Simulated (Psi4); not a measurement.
## C$_{2}$H$_{5}$NSi: geometry relaxation (part 1 of 4)

The run: geometry relaxation of C$_{2}$H$_{5}$NSi, SMILES C[SiH2]C#N. Method and program: wB97X-D/def2-SVPD, RKS (Psi4 1.11).

The geometry comes from this level: PBE0-D4/def2-TZVP.

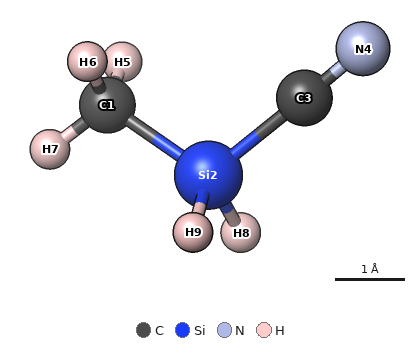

The structure as given in the input (ball-and-stick view, seen at a tilt; atoms are numbered from 1 in the order of the input). Bond lengths as drawn: C–H 1.09 Å, C–N 1.15 Å, C–Si 1.86 Å and H–Si 1.48 Å.

**Input file (c2h5nsi.py)**
```python
import psi4

psi4.set_memory(1600000000)
psi4.set_num_threads(1)
psi4.core.set_output_file('run.log', False)

with open('c2h5nsi.xyz') as f:
    atoms = ''.join(f.readlines()[2:])
mol = psi4.geometry('0 1\n' + atoms + 'symmetry c1')

psi4.set_options({
    'basis': 'def2-SVPD',
})

energy_value = psi4.optimize('wb97x-d')
print('E =', round(energy_value, 9))
print(mol.to_string(dtype='xyz', units='Angstrom'))
```

**File c2h5nsi.xyz**
```
9
C2H5NSi
C     -0.672000     0.931100    -0.497500
Si    -0.146800    -0.554600     0.488300
C      1.638300    -0.910100     0.129800
N      2.747300    -1.112400    -0.107600
H     -0.554100     0.746100    -1.566800
H     -0.072800     1.803400    -0.229800
H     -1.721900     1.160400    -0.300900
H     -0.893300    -1.779400     0.117000
H     -0.236400    -0.330800     1.950300
```

Run on 1 thread of Intel Xeon @ 2.50GHz (Skylake/Cascade Lake), 160 GiB of memory available, shared host.

Launched with:
```bash
python c2h5nsi.py
```

**Log**
```
gradient() will perform analytic gradient computation.

   => Loading Basis Set <=

    Name: DEF2-SVPD
    Role: ORBITAL
    Keyword: BASIS

   => WB97X-D: Empirical Dispersion <=

    Chai and Head-Gordon Dispersion Correction

        s6 =       1.000000

         ---------------------------------------------------------
                                   SCF
                              RKS Reference
                        1 Threads,   1525 MiB Core
         ---------------------------------------------------------

  ==> Geometry <==

    Molecular point group: c1
    Full point group: C1

    Geometry (in Angstrom), charge = 0, multiplicity = 1:

       Center              X                  Y                   Z               Mass
    ------------   -----------------  -----------------  -----------------  -----------------
         C           -1.269775776650     1.342662448656    -0.606084357692    12.000000000000
         SI          -0.744575776650    -0.143037551344     0.379715642308    27.976926534650
         C            1.040524223350    -0.498537551344     0.021215642308    12.000000000000
         N            2.149524223350    -0.700837551344    -0.216184357692    14.003074004430
         H           -1.151875776650     1.157662448656    -1.675384357692     1.007825032230
         H           -0.670575776650     2.214962448656    -0.338384357692     1.007825032230
         H           -2.319675776650     1.571962448656    -0.409484357692     1.007825032230
         H           -1.491075776650    -1.367837551344     0.008415642308     1.007825032230
         H           -0.834175776650     0.080762448656     1.841715642308     1.007825032230

  Running in c1 symmetry.

  Rotational constants: A =      0.48414  B =      0.11178  C =      0.09549 [cm^-1]
  Rotational constants: A =  14514.17060  B =   3351.03002  C =   2862.78510 [MHz]
  Nuclear repulsion =  138.089028915188720

  Charge       = 0
  Multiplicity = 1
  Electrons    = 38
  Nalpha       = 19
  Nbeta        = 19

  ==> Algorithm <==

  SCF Algorithm Type is DF.
  DIIS enabled.
  MOM disabled.
  Fractional occupation disabled.
  Guess Type is SAD.
  Energy threshold   = 1.00e-08
  Density threshold  = 1.00e-08
  Integral threshold = 1.00e-12

  ==> Primary Basis <==

  Basis Set: DEF2-SVPD
    Blend: DEF2-SVPD
    Number of shells: 54
    Number of basis functions: 124
    Number of Cartesian functions: 132
    Spherical Harmonics?: true
    Max angular momentum: 2

  ==> DFT Potential <==

   => LibXC <=

    Version 7.1.2

   => Composite Functional: WB97X-D <=

    wB97X-D Hyb-GGA Exchange-Correlation Functional

    Deriv               =              1
    GGA                 =           TRUE
    Meta                =          FALSE

    Exchange Hybrid     =           TRUE
    MP2 Hybrid          =          FALSE

   => Exchange-Correlation Functionals <=

    1.0000   wB97X-D range-separated functional

   => Exact (HF) Exchange <=

    0.7780            HF,LR [omega = 0.2000]
    0.2220               HF

   => LibXC Density Thresholds  <==

    XC_HYB_GGA_XC_WB97X_D:  1.00E-14

   => Molecular Quadrature <=

    Radial Scheme          =       TREUTLER
    Pruning Scheme         =           NONE
    Nuclear Scheme         =       TREUTLER

    Blocking Scheme        =         OCTREE
    BS radius alpha        =              1
    Pruning alpha          =              1
    Radial Points          =             75
    Spherical Points       =            302
    Total Points           =         195491
    Total Blocks           =           1510
    Max Points             =            256
    Max Functions          =            123
    Weights Tolerance      =       1.00E-15

   => Loading Basis Set <=

    Name: (DEF2-SVPD AUX)
    Role: JKFIT
    Keyword: DF_BASIS_SCF

  ==> Integral Setup <==

  DFHelper Memory: AOs need 0.156 GiB; user supplied 0.514 GiB.
  SCF_SUBTYPE=INCORE selected. In-core MEM_DF algorithm will be used.
  Using in-core AOs.

  ==> MemDFJK: Density-Fitted J/K Matrices <==

    J tasked:                   Yes
    K tasked:                   Yes
    wK tasked:                  Yes
    Omega:                2.000E-01
    Memory [MiB]:               526
    Algorithm:                 Core
    Schwarz Cutoff:           1E-12
    Mask sparsity (%):       0.9365
    Fitting Condition:        1E-10

   => Auxiliary Basis Set <=

  Basis Set: (DEF2-SVPD AUX)
    Blend: DEF2-UNIVERSAL-JKFIT
    Number of shells: 143
    Number of basis functions: 445
    Number of Cartesian functions: 526
    Spherical Harmonics?: true
    Max angular momentum: 4

  Cached 100.0% of DFT collocation blocks in 0.603 [GiB].

  Minimum eigenvalue in the overlap matrix is 2.8174134139E-04.
  Reciprocal condition number of the overlap matrix is 3.2331667214E-05.
    Using symmetric orthogonalization.

  ==> Pre-Iterations <==

  SCF Guess: Superposition of Atomic Densities via on-the-fly atomic UHF (no occupation information).

   -------------------------
    Irrep   Nso     Nmo
   -------------------------
     A        124     124
   -------------------------
    Total     124     124
   -------------------------

  ==> Iterations <==

                           Total Energy        Delta E     RMS |[F,P]|

   @DF-RKS iter SAD:  -422.26327504348853   -4.22263e+02   0.00000e+00
   @DF-RKS iter   1:  -423.05575188636391   -7.92477e-01   4.65910e-03 DIIS/ADIIS
   @DF-RKS iter   2:  -423.06532204941573   -9.57016e-03   4.72937e-03 DIIS/ADIIS
   @DF-RKS iter   3:  -423.21602430821298   -1.50702e-01   1.27920e-03 DIIS/ADIIS
   @DF-RKS iter   4:  -423.22718314065270   -1.11588e-02   2.34075e-04 DIIS/ADIIS
   @DF-RKS iter   5:  -423.22763638047718   -4.53240e-04   5.35637e-05 DIIS
   @DF-RKS iter   6:  -423.22767011497143   -3.37345e-05   1.11169e-05 DIIS
   @DF-RKS iter   7:  -423.22767194844823   -1.83348e-06   2.36141e-06 DIIS
   @DF-RKS iter   8:  -423.22767204797685   -9.95286e-08   5.11910e-07 DIIS
   @DF-RKS iter   9:  -423.22767205264154   -4.66468e-09   1.00399e-07 DIIS
   @DF-RKS iter  10:  -423.22767205287147   -2.29932e-10   2.72975e-08 DIIS
   @DF-RKS iter  11:  -423.22767205289506   -2.35900e-11   8.30059e-09 DIIS
  Energy and wave function converged.

  ==> Post-Iterations <==

   Electrons on quadrature grid:
      Ntotal   =   37.9999621564 ; deviation = -3.784e-05

    Orbital Energies [Eh]
    ---------------------

    Doubly Occupied:

       1A    -66.305583     2A    -14.458593     3A    -10.325160
       4A    -10.311132     5A     -5.434726     6A     -3.784294
       7A     -3.781897     8A     -3.781430     9A     -1.001787
      10A     -0.823702    11A     -0.683902    12A     -0.546415
      13A     -0.525747    14A     -0.505750    15A     -0.463946
      16A     -0.460667    17A     -0.449610    18A     -0.423463
      19A     -0.421606

    Virtual:

      20A      0.044663    21A      0.055020    22A      0.077539
      23A      0.089682    24A      0.101622    25A      0.134297
      26A      0.142292    27A      0.144694    28A      0.167690
      29A      0.182201    30A      0.188505    31A      0.212420
      32A      0.214412    33A      0.223636    34A      0.238797
      35A      0.255800    36A      0.261919    37A      0.290260
      38A      0.300543    39A      0.327364    40A      0.328496
      41A      0.333497    42A      0.336621    43A      0.353409
      44A      0.364545    45A      0.369205    46A      0.392389
      47A      0.399300    48A      0.407198    49A      0.415889
      50A      0.417288    51A      0.435452    52A      0.436131
      53A      0.460026    54A      0.462041    55A      0.481951
      56A      0.488014    57A      0.495429    58A      0.506860
      59A      0.536742    60A      0.546127    61A      0.567839
      62A      0.571830    63A      0.579727    64A      0.619290
      65A      0.653010    66A      0.682091    67A      0.687865
      68A      0.705955    69A      0.748742    70A      0.760344
      71A      0.779267    72A      0.819917    73A      0.831647
      74A      0.855762    75A      0.861846    76A      0.873678
      77A      0.915314    78A      0.932977    79A      0.965842
      80A      0.978023    81A      1.022232    82A      1.059159
      83A      1.068728    84A      1.077791    85A      1.131838
      86A      1.147064    87A      1.209191    88A      1.221674
      89A      1.221708    90A      1.248305    91A      1.294336
      92A      1.359621    93A      1.366871    94A      1.627394
      95A      1.647227    96A      1.672257    97A      1.736985
      98A      1.738811    99A      1.811803   100A      1.854793
     101A      1.858177   102A      1.885838   103A      1.906896
     104A      1.944783   105A      1.954747   106A      1.977490
     107A      1.993667   108A      2.071409   109A      2.121692
     110A      2.128502   111A      2.194230   112A      2.359214
     113A      2.407798   114A      2.539766   115A      2.543205
     116A      2.585165   117A      2.596361   118A      2.828390
     119A      2.872708   120A      2.999535   121A      3.000877
     122A      3.126646   123A      3.143770   124A      3.579156

    Final Occupation by Irrep:
              A
    DOCC [    19 ]
    NA   [    19 ]
    NB   [    19 ]

  @DF-RKS Final Energy:  -423.22767205289506

   => Energetics <=

    Nuclear Repulsion Energy =            138.0890289151887202
    One-Electron Energy =                -854.1831099699471679
    Two-Electron Energy =                 321.3873676160189916
    DFT Exchange-Correlation Energy =     -28.5183183546756709
    Empirical Dispersion Energy =          -0.0026402594799112
    VV10 Nonlocal Energy =                  0.0000000000000000
    Total Energy =                       -423.2276720528950591

Computation Completed

Properties will be evaluated at   0.000000,   0.000000,   0.000000 [a0]

Properties computed using the SCF density matrix

 Multipole Moments:

 ------------------------------------------------------------------------------------
     Multipole            Electronic (a.u.)      Nuclear  (a.u.)        Total (a.u.)
 ------------------------------------------------------------------------------------

 L = 1.  Multiply by 2.5417464519 to convert [e a0] to [Debye]
 Dipole X            :          4.5992902           -6.0854463           -1.4861561
 Dipole Y            :         -2.8677414            3.4277233            0.5599819
 Dipole Z            :          0.6181074           -0.5283780            0.0897294
 Magnitude           :                                                    1.5906889

 ------------------------------------------------------------------------------------

	total time  =         13 seconds =       0.22 minutes

         ------------------------------------------------------------
                                   SCF GRAD
         ------------------------------------------------------------

  ==> Geometry <==

    Molecular point group: c1
    Full point group: C1

    Geometry (in Angstrom), charge = 0, multiplicity = 1:

       Center              X                  Y                   Z               Mass
    ------------   -----------------  -----------------  -----------------  -----------------
         C           -1.269775776650     1.342662448656    -0.606084357692    12.000000000000
         SI          -0.744575776650    -0.143037551344     0.379715642308    27.976926534650
         C            1.040524223350    -0.498537551344     0.021215642308    12.000000000000
         N            2.149524223350    -0.700837551344    -0.216184357692    14.003074004430
         H           -1.151875776650     1.157662448656    -1.675384357692     1.007825032230
         H           -0.670575776650     2.214962448656    -0.338384357692     1.007825032230
         H           -2.319675776650     1.571962448656    -0.409484357692     1.007825032230
         H           -1.491075776650    -1.367837551344     0.008415642308     1.007825032230
         H           -0.834175776650     0.080762448656     1.841715642308     1.007825032230

  Nuclear repulsion =  138.089028915188749

  ==> Basis Set <==

  Basis Set: DEF2-SVPD
    Blend: DEF2-SVPD
    Number of shells: 54
    Number of basis functions: 124
    Number of Cartesian functions: 132
    Spherical Harmonics?: true
    Max angular momentum: 2

  ==> DFJKGrad: Density-Fitted SCF Gradients <==

    Gradient:                    1
    J tasked:                  Yes
    K tasked:                  Yes
    wK tasked:                 Yes
    Omega:               2.000E-01
    Integrals threads:           1
    Memory [MiB]:             1144
    Schwarz Cutoff:          1E-12
    Fitting Condition:       1E-10

   => Auxiliary Basis Set <=

  Basis Set: (DEF2-SVPD AUX)
    Blend: DEF2-UNIVERSAL-JKFIT
    Number of shells: 143
    Number of basis functions: 445
    Number of Cartesian functions: 526
    Spherical Harmonics?: true
    Max angular momentum: 4

   => Molecular Quadrature <=

    Radial Scheme          =       TREUTLER
    Pruning Scheme         =           NONE
    Nuclear Scheme         =       TREUTLER

    Blocking Scheme        =         OCTREE
    BS radius alpha        =              1
    Pruning alpha          =              1
    Radial Points          =             75
    Spherical Points       =            302
    Total Points           =         195491
    Total Blocks           =           1510
    Max Points             =            256
    Max Functions          =            123
    Weights Tolerance      =       1.00E-15

  -Total Gradient:
     Atom            X                  Y                   Z
    ------   -----------------  -----------------  -----------------
       1       -0.000437586847     0.001894796176    -0.001365298034
       2        0.003192440033     0.001496516891    -0.002376539577
       3        0.007108224183    -0.001254763714    -0.001542567180
       4       -0.012392846389     0.002265090678     0.002647379384
       5       -0.000480221791     0.000514248918     0.004969238380
       6       -0.002600163284    -0.004152740300    -0.000957564044
       7        0.004555987436    -0.001306763031    -0.000605812772
       8        0.000820030952     0.001012647875     0.000387362623
       9        0.000217066054    -0.000319999032    -0.001267620324

	total time  =          5 seconds =       0.08 minutes

    			-----------------------------------------

    			 OPTKING 3.0: for geometry optimizations

    			        with contributions from

    			-----------------------------------------

	                            ===> Fragment 1 <==
```

Cost: the Psi4 run behind this (9 atoms in its input) took 48 s of wall time on one thread of Intel Xeon Platinum 8259CL (Skylake/Cascade Lake). The machine was shared, so the time is rough.
